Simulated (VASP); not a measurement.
# Geometry relaxation, with input and output: TiClF3

TiClF3 (5 atoms in the cell), computed with Kohn-Sham DFT of a periodic cell, optB88-vdW, VASP PAW PBE potentials, recommended (VASP 6.6.1).

The run did not end well.

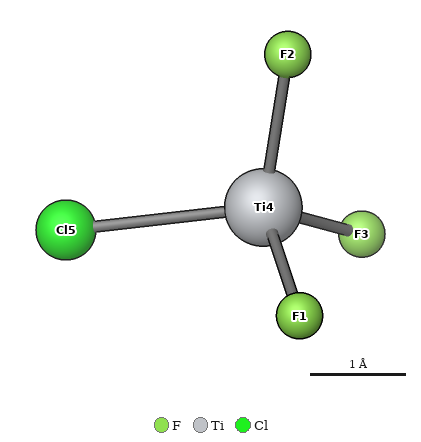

**Figure 1.** The input geometry (ball-and-stick view of the molecule without its box, seen at a tilt; atoms are numbered from 1 in the order of the input). Bond lengths as drawn: Cl–Ti 2.17 Å and F–Ti 1.74 Å.

### INCAR
```
SYSTEM = TiClF3
AGGAC = 0.0
ALGO = Normal
EDIFF = 1E-6
EDIFFG = -0.02
ENCUT = 520
GGA = BO
IBRION = 2
ISIF = 2
ISMEAR = 0
LASPH = .True.
LCHARG = .False.
LREAL = .False.
LUSE_VDW = .True.
LWAVE = .False.
NELM = 100
NSW = 60
PARAM1 = 0.1833333333
PARAM2 = 0.22
PREC = Accurate
SIGMA = 0.01
```

### KPOINTS
```
k-points
0
Gamma
  1 1 1
  0 0 0
```

### POSCAR
```
TiClF3
1.0
   12.0000000000      0.0000000000      0.0000000000
    0.0000000000     13.0000000000      0.0000000000
    0.0000000000      0.0000000000     12.0000000000
F Ti Cl
3 1 1
Direct
    0.3956500000      0.4322000000      0.6178875000
    0.6065166700      0.4117153800      0.5144291700
    0.4094500000      0.3858615400      0.3877791700
    0.4704500000      0.4539153800      0.4962958300
    0.4701250000      0.6173692300      0.4576375000
```

Machine: 1 thread of AMD EPYC (Zen 3), 64 GiB of memory available, shared host.

Command:
```bash
cat potpaw_PBE.64/F/POTCAR potpaw_PBE.64/Ti_sv/POTCAR potpaw_PBE.64/Cl/POTCAR > POTCAR
mpirun -np 1 vasp_gam > vasp.out
```

### OSZICAR
```
N       E                     dE             d eps       ncg     rms          rms(c)
DAV:   1     0.469931250720E+03    0.46993E+03   -0.13924E+04    64   0.108E+03
DAV:   2     0.176375460042E+03   -0.29356E+03   -0.28950E+03    72   0.238E+02
DAV:   3    -0.124387209778E+01   -0.17762E+03   -0.17745E+03    72   0.158E+02
DAV:   4    -0.245957642218E+02   -0.23352E+02   -0.23347E+02    48   0.707E+01
DAV:   5    -0.251128868718E+02   -0.51712E+00   -0.51702E+00    80   0.117E+01    0.239E+01
DAV:   6    -0.180560973049E+02    0.70568E+01   -0.46074E+01    80   0.868E+01    0.903E+00
DAV:   7    -0.184124548320E+02   -0.35636E+00   -0.91728E+00    56   0.270E+01    0.717E+00
DAV:   8    -0.184422126830E+02   -0.29758E-01   -0.17414E+00    48   0.140E+01    0.214E+00
DAV:   9    -0.183994630880E+02    0.42750E-01   -0.37500E-01    64   0.635E+00    0.804E-01
DAV:  10    -0.184043440276E+02   -0.48809E-02   -0.35237E-02    64   0.169E+00    0.757E-01
DAV:  11    -0.184038980184E+02    0.44601E-03   -0.17520E-02    72   0.168E+00    0.158E-01
DAV:  12    -0.184051754904E+02   -0.12775E-02   -0.17732E-03    64   0.494E-01    0.766E-02
DAV:  13    -0.184060381261E+02   -0.86264E-03   -0.71366E-04    64   0.254E-01    0.348E-02
DAV:  14    -0.184066460955E+02   -0.60797E-03   -0.23149E-04    56   0.170E-01    0.393E-02
DAV:  15    -0.184069685820E+02   -0.32249E-03   -0.59674E-04    72   0.175E-01    0.386E-02
DAV:  16    -0.184071553761E+02   -0.18679E-03   -0.69657E-05    48   0.841E-02    0.176E-02
DAV:  17    -0.184074283933E+02   -0.27302E-03   -0.15573E-04    56   0.103E-01    0.129E-02
DAV:  18    -0.184074894532E+02   -0.61060E-04   -0.71873E-05    48   0.739E-02    0.983E-03
DAV:  19    -0.184076236655E+02   -0.13421E-03   -0.37617E-05    48   0.565E-02    0.628E-03
DAV:  20    -0.184078523459E+02   -0.22868E-03   -0.52639E-05    40   0.560E-02    0.382E-03
DAV:  21    -0.184081183756E+02   -0.26603E-03   -0.80795E-05    48   0.707E-02    0.326E-03
DAV:  22    -0.184082318852E+02   -0.11351E-03   -0.51572E-05    40   0.551E-02    0.195E-03
DAV:  23    -0.184086009948E+02   -0.36911E-03   -0.96793E-04    80   0.107E-01    0.222E-03
DAV:  24    -0.184085805333E+02    0.20461E-04   -0.42228E-03    48   0.403E-01    0.205E-03
DAV:  25    -0.184086949461E+02   -0.11441E-03   -0.11690E-03    48   0.172E-01    0.134E-03
DAV:  26    -0.184087996439E+02   -0.10470E-03   -0.45115E-04    48   0.130E-01    0.925E-04
DAV:  27    -0.184088721177E+02   -0.72474E-04   -0.20809E-04    64   0.636E-02    0.630E-04
DAV:  28    -0.274303013333E+02   -0.90214E+01   -0.87018E+01    64   0.126E-01    0.221E+01
DAV:  29    -0.823353471518E+02   -0.54905E+02   -0.14703E+03    64   0.434E+01    0.398E+01
DAV:  30    -0.435775993538E+01    0.77978E+02   -0.14693E+03    48   0.967E+01    0.139E+01
DAV:  31    -0.510310591212E+01   -0.74535E+00   -0.76532E-01    48   0.432E+00    0.133E+01
DAV:  32    -0.166047370168E+02   -0.11502E+02   -0.79197E+01    56   0.102E+01    0.201E+00
DAV:  33    -0.183344943392E+02   -0.17298E+01   -0.16014E+01    48   0.759E+00    0.566E-01
```

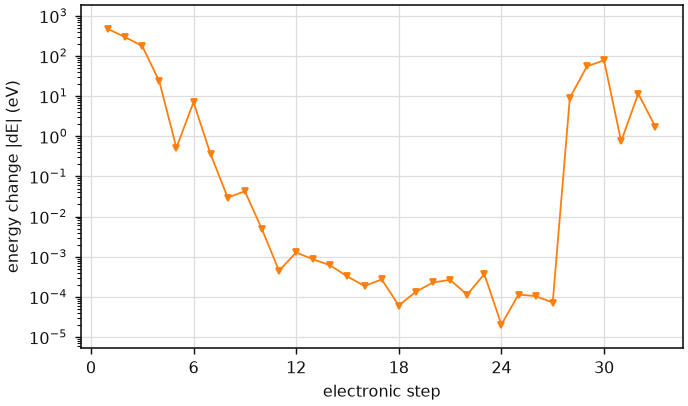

**Figure 2.** Convergence of the self-consistent field: energy change |dE| against the electronic step. It takes 33 electronic steps. The density is held fixed in the first few steps, and dE rises again when its update begins.

### Parts of OUTCAR
```
SYSTEM = TiClF3
   EDIFF = 1E-6
   EDIFFG = -0.02
   ENCUT = 520
   GGA = BO
   IBRION = 2
   ISIF = 2
   ISMEAR = 0
   LASPH = .True.
   LREAL = .False.
   NELM = 100
   NSW = 60
   PREC = Accurate

 ion  position               nearest neighbor table
   1  0.396  0.432  0.618-   4 1.74
   2  0.607  0.412  0.514-   4 1.74
   3  0.409  0.386  0.388-   4 1.74
   4  0.470  0.454  0.496-   3 1.74   2 1.74   1 1.74   5 2.17
   5  0.470  0.617  0.458-   4 2.17

  LATTYP: Found a simple tetragonal cell.
 ALAT       =    12.0000000000
 C/A-ratio  =     1.0833333333

  Lattice vectors:

 A1 = ( -12.0000000000,   0.0000000000,   0.0000000000)
 A2 = (   0.0000000000,   0.0000000000,  12.0000000000)
 A3 = (   0.0000000000,  13.0000000000,   0.0000000000)

Analysis of symmetry for initial positions (statically):
=====================================================================
 Subroutine PRICEL returns:
 Original cell was already a primitive cell.

 Routine SETGRP: Setting up the symmetry group for a
 simple tetragonal supercell.

 Subroutine GETGRP returns: Found  1 space group operations
 (whereof  1 operations were pure point group operations)
 out of a pool of 16 trial point group operations.

The static configuration has the point symmetry C_1 .

Analysis of symmetry for dynamics (positions and initial velocities):
=====================================================================
 Subroutine PRICEL returns:
 Original cell was already a primitive cell.

 Routine SETGRP: Setting up the symmetry group for a
 simple tetragonal supercell.

 Subroutine GETGRP returns: Found  1 space group operations
 (whereof  1 operations were pure point group operations)
 out of a pool of 16 trial point group operations.

The dynamic configuration has the point symmetry C_1 .

 Subroutine INISYM returns: Found  1 space group operations
 (whereof  1 operations are pure point group operations),
 and found     1 'primitive' translations

----------------------------------------------------------------------------------------

                                     Primitive cell

  volume of cell :    1872.0000

  direct lattice vectors                    reciprocal lattice vectors
    12.000000000  0.000000000  0.000000000     0.083333333  0.000000000  0.000000000
     0.000000000 13.000000000  0.000000000     0.000000000  0.076923077  0.000000000
     0.000000000  0.000000000 12.000000000     0.000000000  0.000000000  0.083333333

  length of vectors
    12.000000000 13.000000000 12.000000000     0.083333333  0.076923077  0.083333333

  position of ions in fractional coordinates (direct lattice)
     0.395650000  0.432200000  0.617887500
     0.606516670  0.411715380  0.514429170
     0.409450000  0.385861540  0.387779170
     0.470450000  0.453915380  0.496295830
     0.470125000  0.617369230  0.457637500

  ion indices of the primitive-cell ions
   primitive index   ion index
                 1           1
                 2           2
                 3           3
                 4           4
                 5           5

----------------------------------------------------------------------------------------

 KPOINTS: k-points

Automatic generation of k-mesh.
 Grid dimensions read from file:
 generate k-points for:    1    1    1

 Generating k-lattice:

  Cartesian coordinates                     Fractional coordinates (reciprocal lattice)
     0.083333333  0.000000000  0.000000000     1.000000000  0.000000000  0.000000000
     0.000000000  0.076923077  0.000000000     0.000000000  1.000000000  0.000000000
     0.000000000  0.000000000  0.083333333     0.000000000  0.000000000  1.000000000

  Length of vectors
     0.083333333  0.076923077  0.083333333

  Shift w.r.t. Gamma in fractional coordinates (k-lattice)
     0.000000000  0.000000000  0.000000000

 Subroutine IBZKPT returns following result:
 ===========================================

 Found      1 irreducible k-points:

 Following reciprocal coordinates:
            Coordinates               Weight
  0.000000  0.000000  0.000000      1.000000
   k-points           NKPTS =      1   k-points in BZ     NKDIM =      1   number of bands    NBANDS=     24
   number of dos      NEDOS =    301   number of ions     NIONS =      5
   total plane-waves  NPLWV = 793800
   dimension x,y,z NGX =    90 NGY =   98 NGZ =   90
   dimension x,y,z NGXF=   180 NGYF=  196 NGZF=  180
   ions per type =               3   1   1
   NGX,Y,Z   is equivalent  to a cutoff of  12.47, 12.53, 12.47 a.u.
   NGXF,Y,Z  is equivalent  to a cutoff of  24.94, 25.06, 24.94 a.u.
 SYSTEM =  TiClF3
   PREC   = accura    normal or accurate (medium, high low for compatibility)
   ISTART =      0    job   : 0-new  1-cont  2-samecut
   ICHARG =      2    charge: 1-file 2-atom 10-const
   ISPIN  =      1    spin polarized calculation?
   LNONCOLLINEAR =      F non collinear calculations
   LSORBIT =      F    spin-orbit coupling
   LASPH  =      T    aspherical Exc in radial PAW
   ENCUT  =  520.0 eV  38.22 Ry    6.18 a.u.  22.31 24.17 22.31*2*pi/ulx,y,z
   NELM   =    100;   NELMIN=  2; NELMDL= -5     # of ELM steps
   EDIFF  = 0.1E-05   stopping-criterion for ELM
   LREAL  =      F    real-space projection
   EDIFFG = -.2E-01   stopping-criterion for IOM
   NSW    =     60    number of steps for IOM
   IBRION =      2    ionic relax: 0-MD 1-quasi-New 2-CG
   NFREE  =      1    steps in history (QN), initial steepest desc. (CG)
   ISIF   =      2    stress and relaxation
   ISYM   =      2    0-nonsym 1-usesym 2-fastsym
   POTIM  = 0.5000    time-step for ionic-motion
   TEBEG  =    0.0;   TEEND  =   0.0 temperature during run
   PSTRESS=    0.0 pullay stress
   NELECT =      40.0000    total number of electrons
   NUPDOWN=      -1.0000    fix difference up-down
   EMIN   =  10.00;   EMAX   =-10.00  energy-range for DOS
   EFERMI =   0.00;   METHOD = LEGACY
   ISMEAR =     0;   SIGMA  =   0.01  broadening in eV -4-tet -1-fermi 0-gaus
   EFERMI_NEDOS =   21; number of points for ismear=-14 and -15
   IALGO  =     38    algorithm
   IMIX   =      4    mixing-type and parameters
     AMIX     =   0.40;   BMIX     =  1.00
     AMIX_MAG =   1.60;   BMIX_MAG =  1.00
  volume/ion in A,a.u.               =     374.40      2526.58
  Fermi-wavevector in a.u.,A,eV,Ry     =   0.454283  0.858470  2.807872  0.206373
  Thomas-Fermi vector in A             =   1.437199
   LORBIT       =      0    0 simple, 1 ext, 2 COOP (PROOUT), +10 PAW based schemes
   GGA     = BO    functional components
   LHFCALC =     F    Hartree Fock is set to
   AEXX    =    0.0000 exact exchange contribution
   IVDW_NL    =     1    kernel type
   BPARAM     = 6.3000
   IVDW    =     0    specifies the selected vdW correction
   LEPSILON=     F    determine dielectric tensor
   LRPA    =     F    only Hartree local field effects (RPA)
 conjugate gradient relaxation of ions
 non-spin polarized calculation
 Gauss-broadening in eV      SIGMA  =   0.01
  energy-cutoff  :      520.00
  volume of cell :     1872.00
 maximum number of plane-waves:     25235
 NGX is ok and might be reduce to    90
   NGX = 45   NGY = 49   NGZ = 45

Total vdW correction in eV:      9.9482098

 number of electron      40.0000006 magnetization

 Free energy of the ion-electron system (eV)
  ---------------------------------------------------
  ext. energy  EPLUGINS =         0.00000000
  ---------------------------------------------------
  free energy    TOTEN  =       -18.33449434 eV

  energy without entropy =      -18.33449434  energy(sigma->0) =      -18.33449434

------------------------ aborting loop because hard stop was set ---------------------------------------
```

### Outcome

```tsv
quantity	value
outcome	stopped at the time limit
wall time	56 min
```

The run was cut off by its time limit, so the output is incomplete.
